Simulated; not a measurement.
Molecular dynamics of C₃H₉Si (part 1 of 4)

System: C₃H₉Si, multiplicity 2.
Method: UHF/def2-SVP.

It belongs to a series of runs on one base structure; here: dynamics from the highest image of the converged band. Figures and captions count atoms from 1; the log counts them from 0 in places.

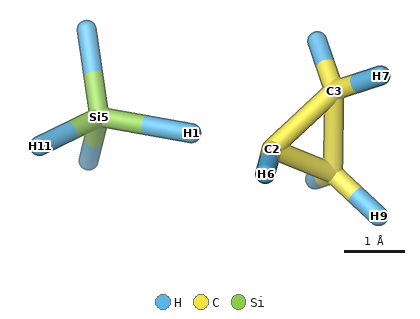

Fig. 1: The structure as given in the input (stick view, seen at a tilt; atoms are numbered from 1 in the order of the input).

**The input**
```yaml
crystal:
  periodic: [false, false, false]
  atoms:
    - { symbol: H, position_ang: [-0.173978, 0.718768, -0.336414] }
    - { symbol: C, position_ang: [-0.404122, -0.085393, 0.887457] }
    - { symbol: C, position_ang: [0.728015, -0.947556, 1.29221] }
    - { symbol: C, position_ang: [-0.505346, -1.544889, 0.666962] }
    - { symbol: Si, position_ang: [0.062881, 1.648002, -1.711336] }
    - { symbol: H, position_ang: [-1.024437, 0.479095, 1.571647] }
    - { symbol: H, position_ang: [0.906066, -1.106277, 2.350366] }
    - { symbol: H, position_ang: [1.633402, -0.924468, 0.694078] }
    - { symbol: H, position_ang: [-1.182255, -2.11785, 1.291533] }
    - { symbol: H, position_ang: [-0.422243, -1.919824, -0.348186] }
    - { symbol: H, position_ang: [-0.711567, 2.906328, -1.571074] }
    - { symbol: H, position_ang: [1.501546, 1.976479, -1.872199] }
    - { symbol: H, position_ang: [-0.407962, 0.917685, -2.914942] }
magnetization:
  spin_polarized: true
  initial_magnetization: 1
basis:
  gaussian: { orbitals: def2-SVP }
hamiltonian:
  xc: hf
md:
  timestep: 0.5
  n_steps: 200
  ensemble: nve
  temperature: 300.0
  initial_velocities: maxwell_boltzmann
  seed: 9043
```

Machine: 2 threads of AMD EPYC (Zen 3), 16 GiB of memory available, shared host.

Command:
```bash
dft run input.yaml --threads 2 --pin off --max-ram 3072MiB --backend cpu --events-out ev --progress --plain --runs-dir out
```

**What the program printed**
```
Engine: dft, x86_64-unknown-linux-gnu
Functional definition: HF
  exchange = exact_x
  correlation = 0
1174 factors; integrals over basis functions are off by at most 3.3e-4 eV
mean field evaluation 1: about -11084.6968 eV, gradient 1.9e1 eV
mean field evaluation 2: about -11084.7798 eV, gradient 1.9e1 eV
mean field evaluation 4: about -11087.4109 eV, gradient 3.0e0 eV
mean field evaluation 8: about -11087.5161 eV, gradient 1.9e-1 eV
mean field -11087.51701781 eV, -407.4587350157 hartree, gradient 3.3e-5 eV, S^2 0.785447; 0 other end points of the search recorded, 0 dependent functions left out
the calculation of the forces begins
reference -11087.51701781 eV, -407.4587350157 hartree; 21, 20 occupied and 84, 85 virtual orbitals, 1174 factors
md step     0: t =     0.00 fs  T =   300.0 K  F+E_penalty+E_count = -11087.51701781 eV  E_kin = 0.426558 eV  conserved = -11087.09045982 eV  (41 SCF iters)
these checks for a lower state are left out or cut short: starts, cluster_reference, orbital_swaps, neighbouring_geometries, increment
1174 factors; integrals over basis functions are off by at most 3.5e-4 eV
mean field evaluation 16: about -11087.5030 eV, gradient 2.2e-1 eV
mean field -11087.50326507 eV, -407.4582296116 hartree, gradient 1.1e-5 eV, S^2 0.786045; 0 other end points of the search recorded, 0 dependent functions left out
the calculation of the forces begins
reference -11087.50326507 eV, -407.4582296116 hartree; 21, 20 occupied and 84, 85 virtual orbitals, 1174 factors
md step     1: t =     0.50 fs  T =   290.5 K  F+E_penalty+E_count = -11087.50326507 eV  E_kin = 0.413050 eV  conserved = -11087.09021483 eV  (38 SCF iters)
[... from here on the SCF iterations and repeated set-up lines of each step are left out, up to the last step ...]
md step     2: t =     1.00 fs  T =   264.7 K  F+E_penalty+E_count = -11087.46588333 eV  E_kin = 0.376316 eV  conserved = -11087.08956690 eV  (39 SCF iters)
md step     3: t =     1.50 fs  T =   229.6 K  F+E_penalty+E_count = -11087.41511145 eV  E_kin = 0.326421 eV  conserved = -11087.08869065 eV  (38 SCF iters)
md step     4: t =     2.00 fs  T =   194.8 K  F+E_penalty+E_count = -11087.36482219 eV  E_kin = 0.277026 eV  conserved = -11087.08779631 eV  (32 SCF iters)
md step     5: t =     2.50 fs  T =   170.3 K  F+E_penalty+E_count = -11087.32917868 eV  E_kin = 0.242103 eV  conserved = -11087.08707520 eV  (33 SCF iters)
md step     6: t =     3.00 fs  T =   163.9 K  F+E_penalty+E_count = -11087.31961916 eV  E_kin = 0.232974 eV  conserved = -11087.08664521 eV  (33 SCF iters)
md step     7: t =     3.50 fs  T =   180.4 K  F+E_penalty+E_count = -11087.34302763 eV  E_kin = 0.256506 eV  conserved = -11087.08652174 eV  (35 SCF iters)
md step     8: t =     4.00 fs  T =   221.5 K  F+E_penalty+E_count = -11087.40155055 eV  E_kin = 0.314909 eV  conserved = -11087.08664114 eV  (36 SCF iters)
md step     9: t =     4.50 fs  T =   286.1 K  F+E_penalty+E_count = -11087.49371650 eV  E_kin = 0.406758 eV  conserved = -11087.08695800 eV  (37 SCF iters)
md step    10: t =     5.00 fs  T =   371.2 K  F+E_penalty+E_count = -11087.61542805 eV  E_kin = 0.527822 eV  conserved = -11087.08760606 eV  (37 SCF iters)
md step    11: t =     5.50 fs  T =   470.8 K  F+E_penalty+E_count = -11087.75846188 eV  E_kin = 0.669420 eV  conserved = -11087.08904156 eV  (37 SCF iters)
md step    12: t =     6.00 fs  T =   571.4 K  F+E_penalty+E_count = -11087.90445045 eV  E_kin = 0.812486 eV  conserved = -11087.09196467 eV  (37 SCF iters)
md step    13: t =     6.50 fs  T =   646.2 K  F+E_penalty+E_count = -11088.01565805 eV  E_kin = 0.918870 eV  conserved = -11087.09678801 eV  (37 SCF iters)
md step    14: t =     7.00 fs  T =   653.2 K  F+E_penalty+E_count = -11088.03118176 eV  E_kin = 0.928817 eV  conserved = -11087.10236451 eV  (36 SCF iters)
md step    15: t =     7.50 fs  T =   551.6 K  F+E_penalty+E_count = -11087.88846493 eV  E_kin = 0.784363 eV  conserved = -11087.10410239 eV  (35 SCF iters)
md step    16: t =     8.00 fs  T =   350.3 K  F+E_penalty+E_count = -11087.59337331 eV  E_kin = 0.498015 eV  conserved = -11087.09535829 eV  (34 SCF iters)
md step    17: t =     8.50 fs  T =   157.6 K  F+E_penalty+E_count = -11087.30340665 eV  E_kin = 0.224139 eV  conserved = -11087.07926774 eV  (36 SCF iters)
md step    18: t =     9.00 fs  T =   129.0 K  F+E_penalty+E_count = -11087.25873834 eV  E_kin = 0.183399 eV  conserved = -11087.07533926 eV  (30 SCF iters)
md step    19: t =     9.50 fs  T =   298.4 K  F+E_penalty+E_count = -11087.51409067 eV  E_kin = 0.424218 eV  conserved = -11087.08987315 eV  (34 SCF iters)
md step    20: t =    10.00 fs  T =   531.1 K  F+E_penalty+E_count = -11087.85863004 eV  E_kin = 0.755096 eV  conserved = -11087.10353411 eV  (36 SCF iters)
md step    21: t =    10.50 fs  T =   679.5 K  F+E_penalty+E_count = -11088.07130029 eV  E_kin = 0.966198 eV  conserved = -11087.10510187 eV  (36 SCF iters)
md step    22: t =    11.00 fs  T =   700.6 K  F+E_penalty+E_count = -11088.09560437 eV  E_kin = 0.996224 eV  conserved = -11087.09938006 eV  (41 SCF iters)
md step    23: t =    11.50 fs  T =   632.1 K  F+E_penalty+E_count = -11087.99176117 eV  E_kin = 0.898795 eV  conserved = -11087.09296658 eV  (38 SCF iters)
md step    24: t =    12.00 fs  T =   529.9 K  F+E_penalty+E_count = -11087.84213845 eV  E_kin = 0.753452 eV  conserved = -11087.08868665 eV  (38 SCF iters)
md step    25: t =    12.50 fs  T =   434.2 K  F+E_penalty+E_count = -11087.70417602 eV  E_kin = 0.617387 eV  conserved = -11087.08678903 eV  (39 SCF iters)
md step    26: t =    13.00 fs  T =   363.2 K  F+E_penalty+E_count = -11087.60293164 eV  E_kin = 0.516360 eV  conserved = -11087.08657149 eV  (39 SCF iters)
md step    27: t =    13.50 fs  T =   318.3 K  F+E_penalty+E_count = -11087.53978631 eV  E_kin = 0.452565 eV  conserved = -11087.08722166 eV  (39 SCF iters)
md step    28: t =    14.00 fs  T =   292.3 K  F+E_penalty+E_count = -11087.50374760 eV  E_kin = 0.415607 eV  conserved = -11087.08814037 eV  (40 SCF iters)
md step    29: t =    14.50 fs  T =   275.1 K  F+E_penalty+E_count = -11087.48013022 eV  E_kin = 0.391167 eV  conserved = -11087.08896313 eV  (39 SCF iters)
md step    30: t =    15.00 fs  T =   257.8 K  F+E_penalty+E_count = -11087.45604099 eV  E_kin = 0.366567 eV  conserved = -11087.08947408 eV  (39 SCF iters)
md step    31: t =    15.50 fs  T =   235.0 K  F+E_penalty+E_count = -11087.42370344 eV  E_kin = 0.334159 eV  conserved = -11087.08954465 eV  (39 SCF iters)
md step    32: t =    16.00 fs  T =   206.3 K  F+E_penalty+E_count = -11087.38240832 eV  E_kin = 0.293278 eV  conserved = -11087.08913075 eV  (40 SCF iters)
md step    33: t =    16.50 fs  T =   176.4 K  F+E_penalty+E_count = -11087.33906548 eV  E_kin = 0.250752 eV  conserved = -11087.08831362 eV  (32 SCF iters)
md step    34: t =    17.00 fs  T =   154.3 K  F+E_penalty+E_count = -11087.30676037 eV  E_kin = 0.219430 eV  conserved = -11087.08733077 eV  (34 SCF iters)
md step    35: t =    17.50 fs  T =   150.8 K  F+E_penalty+E_count = -11087.30097176 eV  E_kin = 0.214453 eV  conserved = -11087.08651906 eV  (33 SCF iters)
md step    36: t =    18.00 fs  T =   174.6 K  F+E_penalty+E_count = -11087.33441303 eV  E_kin = 0.248258 eV  conserved = -11087.08615519 eV  (33 SCF iters)
md step    37: t =    18.50 fs  T =   229.7 K  F+E_penalty+E_count = -11087.41291149 eV  E_kin = 0.326610 eV  conserved = -11087.08630135 eV  (38 SCF iters)
md step    38: t =    19.00 fs  T =   314.9 K  F+E_penalty+E_count = -11087.53455340 eV  E_kin = 0.447718 eV  conserved = -11087.08683584 eV  (37 SCF iters)
md step    39: t =    19.50 fs  T =   424.7 K  F+E_penalty+E_count = -11087.69164129 eV  E_kin = 0.603930 eV  conserved = -11087.08771142 eV  (37 SCF iters)
md step    40: t =    20.00 fs  T =   550.4 K  F+E_penalty+E_count = -11087.87176453 eV  E_kin = 0.782525 eV  conserved = -11087.08923941 eV  (38 SCF iters)
md step    41: t =    20.50 fs  T =   676.5 K  F+E_penalty+E_count = -11088.05390873 eV  E_kin = 0.961824 eV  conserved = -11087.09208489 eV  (37 SCF iters)
md step    42: t =    21.00 fs  T =   775.7 K  F+E_penalty+E_count = -11088.19975809 eV  E_kin = 1.102977 eV  conserved = -11087.09678098 eV  (37 SCF iters)
md step    43: t =    21.50 fs  T =   805.6 K  F+E_penalty+E_count = -11088.24804609 eV  E_kin = 1.145476 eV  conserved = -11087.10257000 eV  (38 SCF iters)
md step    44: t =    22.00 fs  T =   720.9 K  F+E_penalty+E_count = -11088.13042991 eV  E_kin = 1.024961 eV  conserved = -11087.10546853 eV  (41 SCF iters)
md step    45: t =    22.50 fs  T =   517.6 K  F+E_penalty+E_count = -11087.83434811 eV  E_kin = 0.735884 eV  conserved = -11087.09846413 eV  (37 SCF iters)
md step    46: t =    23.00 fs  T =   291.1 K  F+E_penalty+E_count = -11087.49552943 eV  E_kin = 0.413891 eV  conserved = -11087.08163833 eV  (36 SCF iters)
md step    47: t =    23.50 fs  T =   209.2 K  F+E_penalty+E_count = -11087.37070815 eV  E_kin = 0.297450 eV  conserved = -11087.07325820 eV  (32 SCF iters)
md step    48: t =    24.00 fs  T =   347.0 K  F+E_penalty+E_count = -11087.57886152 eV  E_kin = 0.493383 eV  conserved = -11087.08547820 eV  (36 SCF iters)
md step    49: t =    24.50 fs  T =   593.1 K  F+E_penalty+E_count = -11087.94471809 eV  E_kin = 0.843362 eV  conserved = -11087.10135615 eV  (36 SCF iters)
md step    50: t =    25.00 fs  T =   783.1 K  F+E_penalty+E_count = -11088.21931187 eV  E_kin = 1.113496 eV  conserved = -11087.10581542 eV  (36 SCF iters)
md step    51: t =    25.50 fs  T =   844.9 K  F+E_penalty+E_count = -11088.30291533 eV  E_kin = 1.201314 eV  conserved = -11087.10160108 eV  (37 SCF iters)
md step    52: t =    26.00 fs  T =   798.4 K  F+E_penalty+E_count = -11088.23074751 eV  E_kin = 1.135223 eV  conserved = -11087.09552409 eV  (37 SCF iters)
md step    53: t =    26.50 fs  T =   695.0 K  F+E_penalty+E_count = -11088.07897909 eV  E_kin = 0.988142 eV  conserved = -11087.09083666 eV  (38 SCF iters)
md step    54: t =    27.00 fs  T =   579.0 K  F+E_penalty+E_count = -11087.91134166 eV  E_kin = 0.823264 eV  conserved = -11087.08807736 eV  (37 SCF iters)
md step    55: t =    27.50 fs  T =   477.9 K  F+E_penalty+E_count = -11087.76644879 eV  E_kin = 0.679570 eV  conserved = -11087.08687872 eV  (40 SCF iters)
md step    56: t =    28.00 fs  T =   403.9 K  F+E_penalty+E_count = -11087.66109833 eV  E_kin = 0.574342 eV  conserved = -11087.08675594 eV  (40 SCF iters)
md step    57: t =    28.50 fs  T =   358.2 K  F+E_penalty+E_count = -11087.59661033 eV  E_kin = 0.509338 eV  conserved = -11087.08727240 eV  (40 SCF iters)
md step    58: t =    29.00 fs  T =   335.5 K  F+E_penalty+E_count = -11087.56499721 eV  E_kin = 0.476999 eV  conserved = -11087.08799838 eV  (41 SCF iters)
md step    59: t =    29.50 fs  T =   328.3 K  F+E_penalty+E_count = -11087.55527926 eV  E_kin = 0.466771 eV  conserved = -11087.08850807 eV  (40 SCF iters)
md step    60: t =    30.00 fs  T =   331.5 K  F+E_penalty+E_count = -11087.55982734 eV  E_kin = 0.471339 eV  conserved = -11087.08848815 eV  (39 SCF iters)
md step    61: t =    30.50 fs  T =   345.5 K  F+E_penalty+E_count = -11087.57909622 eV  E_kin = 0.491226 eV  conserved = -11087.08787029 eV  (38 SCF iters)
md step    62: t =    31.00 fs  T =   376.8 K  F+E_penalty+E_count = -11087.62272533 eV  E_kin = 0.535810 eV  conserved = -11087.08691546 eV  (37 SCF iters)
md step    63: t =    31.50 fs  T =   435.7 K  F+E_penalty+E_count = -11087.70572571 eV  E_kin = 0.619496 eV  conserved = -11087.08622996 eV  (39 SCF iters)
md step    64: t =    32.00 fs  T =   529.5 K  F+E_penalty+E_count = -11087.83958021 eV  E_kin = 0.752901 eV  conserved = -11087.08667898 eV  (38 SCF iters)
md step    65: t =    32.50 fs  T =   654.4 K  F+E_penalty+E_count = -11088.01962949 eV  E_kin = 0.930468 eV  conserved = -11087.08916125 eV  (37 SCF iters)
md step    66: t =    33.00 fs  T =   786.3 K  F+E_penalty+E_count = -11088.21225738 eV  E_kin = 1.118011 eV  conserved = -11087.09424634 eV  (40 SCF iters)
md step    67: t =    33.50 fs  T =   877.0 K  F+E_penalty+E_count = -11088.34828272 eV  E_kin = 1.246921 eV  conserved = -11087.10136209 eV  (36 SCF iters)
md step    68: t =    34.00 fs  T =   864.8 K  F+E_penalty+E_count = -11088.33646336 eV  E_kin = 1.229557 eV  conserved = -11087.10690667 eV  (36 SCF iters)
md step    69: t =    34.50 fs  T =   717.3 K  F+E_penalty+E_count = -11088.12312663 eV  E_kin = 1.019954 eV  conserved = -11087.10317261 eV  (35 SCF iters)
md step    70: t =    35.00 fs  T =   501.4 K  F+E_penalty+E_count = -11087.79950053 eV  E_kin = 0.712889 eV  conserved = -11087.08661153 eV  (35 SCF iters)
md step    71: t =    35.50 fs  T =   387.4 K  F+E_penalty+E_count = -11087.62462961 eV  E_kin = 0.550898 eV  conserved = -11087.07373119 eV  (36 SCF iters)
md step    72: t =    36.00 fs  T =   491.2 K  F+E_penalty+E_count = -11087.78171647 eV  E_kin = 0.698455 eV  conserved = -11087.08326177 eV  (35 SCF iters)
md step    73: t =    36.50 fs  T =   728.0 K  F+E_penalty+E_count = -11088.13617547 eV  E_kin = 1.035122 eV  conserved = -11087.10105321 eV  (35 SCF iters)
md step    74: t =    37.00 fs  T =   920.9 K  F+E_penalty+E_count = -11088.41675090 eV  E_kin = 1.309426 eV  conserved = -11087.10732481 eV  (35 SCF iters)
md step    75: t =    37.50 fs  T =   979.8 K  F+E_penalty+E_count = -11088.49618018 eV  E_kin = 1.393163 eV  conserved = -11087.10301714 eV  (37 SCF iters)
md step    76: t =    38.00 fs  T =   922.2 K  F+E_penalty+E_count = -11088.40748450 eV  E_kin = 1.311310 eV  conserved = -11087.09617431 eV  (37 SCF iters)
md step    77: t =    38.50 fs  T =   805.6 K  F+E_penalty+E_count = -11088.23651388 eV  E_kin = 1.145446 eV  conserved = -11087.09106775 eV  (38 SCF iters)
md step    78: t =    39.00 fs  T =   678.7 K  F+E_penalty+E_count = -11088.05343811 eV  E_kin = 0.965065 eV  conserved = -11087.08837324 eV  (37 SCF iters)
md step    79: t =    39.50 fs  T =   569.3 K  F+E_penalty+E_count = -11087.89679014 eV  E_kin = 0.809414 eV  conserved = -11087.08737583 eV  (39 SCF iters)
md step    80: t =    40.00 fs  T =   488.1 K  F+E_penalty+E_count = -11087.78118608 eV  E_kin = 0.694020 eV  conserved = -11087.08716589 eV  (41 SCF iters)
md step    81: t =    40.50 fs  T =   438.0 K  F+E_penalty+E_count = -11087.70982091 eV  E_kin = 0.622733 eV  conserved = -11087.08708742 eV  (41 SCF iters)
md step    82: t =    41.00 fs  T =   419.9 K  F+E_penalty+E_count = -11087.68393147 eV  E_kin = 0.597075 eV  conserved = -11087.08685628 eV  (40 SCF iters)
md step    83: t =    41.50 fs  T =   436.4 K  F+E_penalty+E_count = -11087.70696066 eV  E_kin = 0.620436 eV  conserved = -11087.08652459 eV  (35 SCF iters)
md step    84: t =    42.00 fs  T =   490.5 K  F+E_penalty+E_count = -11087.78379535 eV  E_kin = 0.697413 eV  conserved = -11087.08638244 eV  (39 SCF iters)
md step    85: t =    42.50 fs  T =   583.5 K  F+E_penalty+E_count = -11087.91651326 eV  E_kin = 0.829663 eV  conserved = -11087.08685047 eV  (39 SCF iters)
md step    86: t =    43.00 fs  T =   710.2 K  F+E_penalty+E_count = -11088.09819889 eV  E_kin = 1.009793 eV  conserved = -11087.08840560 eV  (39 SCF iters)
md step    87: t =    43.50 fs  T =   854.2 K  F+E_penalty+E_count = -11088.30602788 eV  E_kin = 1.214485 eV  conserved = -11087.09154262 eV  (38 SCF iters)
md step    88: t =    44.00 fs  T =   983.3 K  F+E_penalty+E_count = -11088.49468478 eV  E_kin = 1.398086 eV  conserved = -11087.09659895 eV  (39 SCF iters)
md step    89: t =    44.50 fs  T =  1048.6 K  F+E_penalty+E_count = -11088.59384330 eV  E_kin = 1.490911 eV  conserved = -11087.10293193 eV  (36 SCF iters)
md step    90: t =    45.00 fs  T =   995.9 K  F+E_penalty+E_count = -11088.52303027 eV  E_kin = 1.416012 eV  conserved = -11087.10701860 eV  (36 SCF iters)
md step    91: t =    45.50 fs  T =   806.9 K  F+E_penalty+E_count = -11088.24907758 eV  E_kin = 1.147300 eV  conserved = -11087.10177725 eV  (36 SCF iters)
md step    92: t =    46.00 fs  T =   560.9 K  F+E_penalty+E_count = -11087.88256388 eV  E_kin = 0.797544 eV  conserved = -11087.08502021 eV  (36 SCF iters)
md step    93: t =    46.50 fs  T =   428.8 K  F+E_penalty+E_count = -11087.68288205 eV  E_kin = 0.609759 eV  conserved = -11087.07312265 eV  (35 SCF iters)
md step    94: t =    47.00 fs  T =   518.8 K  F+E_penalty+E_count = -11087.82004936 eV  E_kin = 0.737670 eV  conserved = -11087.08237898 eV  (36 SCF iters)
md step    95: t =    47.50 fs  T =   748.8 K  F+E_penalty+E_count = -11088.16376618 eV  E_kin = 1.064728 eV  conserved = -11087.09903823 eV  (35 SCF iters)
md step    96: t =    48.00 fs  T =   952.3 K  F+E_penalty+E_count = -11088.45942876 eV  E_kin = 1.354003 eV  conserved = -11087.10542588 eV  (35 SCF iters)
md step    97: t =    48.50 fs  T =  1039.4 K  F+E_penalty+E_count = -11088.58028559 eV  E_kin = 1.477862 eV  conserved = -11087.10242340 eV  (36 SCF iters)
md step    98: t =    49.00 fs  T =  1016.2 K  F+E_penalty+E_count = -11088.54193656 eV  E_kin = 1.444897 eV  conserved = -11087.09703995 eV  (37 SCF iters)
md step    99: t =    49.50 fs  T =   925.9 K  F+E_penalty+E_count = -11088.40939779 eV  E_kin = 1.316559 eV  conserved = -11087.09283869 eV  (36 SCF iters)
md step   100: t =    50.00 fs  T =   808.5 K  F+E_penalty+E_count = -11088.23982928 eV  E_kin = 1.149584 eV  conserved = -11087.09024490 eV  (38 SCF iters)
md step   101: t =    50.50 fs  T =   690.7 K  F+E_penalty+E_count = -11088.07075851 eV  E_kin = 0.982096 eV  conserved = -11087.08866255 eV  (39 SCF iters)
md step   102: t =    51.00 fs  T =   589.8 K  F+E_penalty+E_count = -11087.92610787 eV  E_kin = 0.838565 eV  conserved = -11087.08754287 eV  (40 SCF iters)
md step   103: t =    51.50 fs  T =   518.1 K  F+E_penalty+E_count = -11087.82327988 eV  E_kin = 0.736642 eV  conserved = -11087.08663754 eV  (40 SCF iters)
md step   104: t =    52.00 fs  T =   485.6 K  F+E_penalty+E_count = -11087.77645496 eV  E_kin = 0.690507 eV  conserved = -11087.08594788 eV  (35 SCF iters)
md step   105: t =    52.50 fs  T =   499.9 K  F+E_penalty+E_count = -11087.79637037 eV  E_kin = 0.710748 eV  conserved = -11087.08562188 eV  (34 SCF iters)
md step   106: t =    53.00 fs  T =   564.1 K  F+E_penalty+E_count = -11087.88795770 eV  E_kin = 0.802063 eV  conserved = -11087.08589495 eV  (35 SCF iters)
```

The run behind this (13 atoms in its input) needed 5 min of wall time on 2 threads of AMD EPYC 7R43 (Zen 3). The machine was shared with other jobs. The program was a development build.
